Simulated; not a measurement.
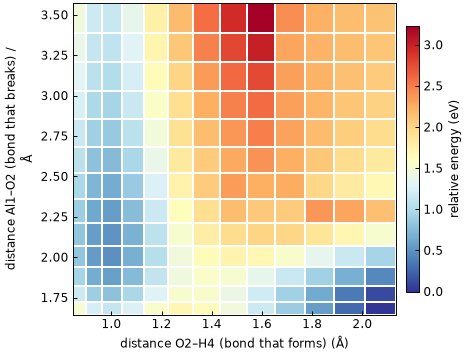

Energy landscape of the reacting system CH₄AlClO (fragments CH₄AlClO where the first distance is long, AlCl + CH₄O where the second is long). The first coordinate is: distance O2–H4 (bond that forms); the second: distance Al1–O2 (bond that breaks). Relaxed at each point: all other coordinates. Grid: 13 × 13 points. Points are written as (first, second). All energies are given in eV relative to the lowest grid point. Energies and slopes of some neighbouring points disagree (a jump in structure or state, or too coarse a mesh). The reference is spin-restricted, so regions where a bond is pulled apart into radicals lie too high. Computed with an electronic-structure code, RKS SPW92 (LDA)/def2-SVP.

Drawn: one coloured cell a grid point. 

Q: Describe this landscape.

A: The lowest grid point is at (2.073 Å, 1.683 Å). It lies at the edge of the scanned range, so the true minimum may lie outside. Some other grid points that lie below all their computed neighbours, which need not make them true minima: (1.001 Å, 2.001 Å) (0.48 eV higher). The highest grid point, (1.596 Å, 3.483 Å), lies 3.23 eV above the lowest.

The input of one point:

```yaml
crystal:
  periodic: [false, false, false]
  atoms:
    - { symbol: Al, position_ang: [-0.569051, -0.113825, 1.559071] }
    - { symbol: O, position_ang: [0.187287, -0.489036, 0.103167] }
    - { symbol: C, position_ang: [0.448627, 0.029764, -1.158165] }
    - { symbol: H, position_ang: [-0.042291, -1.519825, 1.88701] }
    - { symbol: Cl, position_ang: [-1.623746, 1.536369, 2.263039] }
    - { symbol: H, position_ang: [1.542592, 0.136546, -1.355732] }
    - { symbol: H, position_ang: [0.002725, 1.041144, -1.323265] }
    - { symbol: H, position_ang: [0.053958, -0.621039, -1.975221] }
basis:
  gaussian: { orbitals: def2-SVP }
hamiltonian:
  xc: lda
output:
  forces: true
relax:
  f_tol: 0.02
  max_steps: 50
  escape_saddle: false
  constraints: [{ distance: [1, 3] }, { distance: [0, 1] }]
scf:
  lower_state_search: "off"
```

Each point was launched as `dft run input.yaml --threads 1 --pin off --max-ram 2560MiB --backend cpu --events-out ev --progress --plain --runs-dir out`. Time for the 169 points that were run: 36 min on 1 thread of Arm Neoverse V1, on a shared host.
